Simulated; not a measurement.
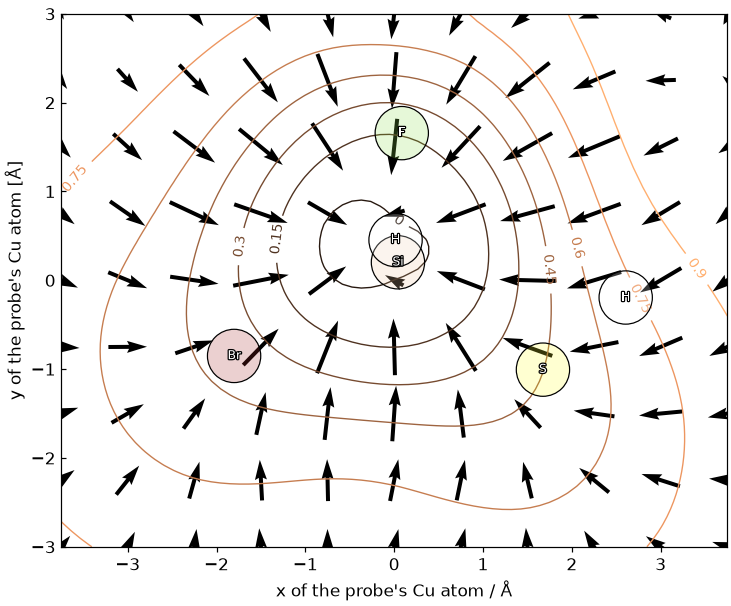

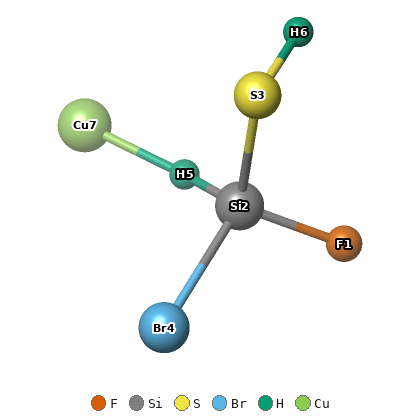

Energy landscape of BrFH₂SSi (SMILES F[SiH](S)Br) with the probe Cu+. 
- The probe is moved over a plane parallel to the molecule's main plane, 3.65 Å above it.
- First axis: x of the probe's Cu atom. Second axis: y of the probe's Cu atom.
- Nothing is relaxed (molecule and probe rigid).
- The grid has 11 × 9 points.
- Points are written as (first, second).
- Energies: eV, counted from the lowest grid point.
- Level of theory: RKS B3LYP-D4/def2-SVP.

In the figure: contour lines labelled in eV, arrows along the force (downhill), their lengths compressed, labelled circles for the molecule's atoms, projected on the plane. Between grid points the surface is interpolated. The second picture is the structure at the lowest point.

Question: Summarise what can be read from the map.

Answer: The lowest grid point is at (0.00 Å, 0.00 Å) [nearest 1 H at 1.76 Å]. The bottom of the well lies between grid points, at about (−0.49 Å, 0.38 Å), about 0.034 eV lower on the interpolated surface. It is the only kind of minimum in the scanned range. The highest grid point, (3.75 Å, 2.25 Å), lies 1.03 eV above the lowest. Fitted over the points near the minimum, the curvatures are about 0.29 and 0.39 eV/Å² along the soft and the stiff direction.

The input of one point:

```yaml
crystal:
  periodic: [false, false, false]
  atoms:
    - { symbol: F, position_ang: [0.085299, 1.656333, -0.217882] }
    - { symbol: Si, position_ang: [0.042391, 0.202094, 0.497159] }
    - { symbol: S, position_ang: [1.674564, -1.00644, -0.145484] }
    - { symbol: Br, position_ang: [-1.802254, -0.851987, -0.133794] }
    - { symbol: H, position_ang: [0.015277, 0.452234, 1.954313] }
    - { symbol: H, position_ang: [2.606242, -0.194348, 0.413274] }
    - { symbol: Cu, position_ang: [0.0, 0.0, 3.65] }
total_charge: 1
basis:
  gaussian: { orbitals: def2-SVP }
hamiltonian:
  xc: { name: B3LYP }
  dispersion: d4
output:
  forces: true
```

Time for the 99 points that were run: 32 min on 1 thread of Arm Neoverse N1, with other jobs on the host.
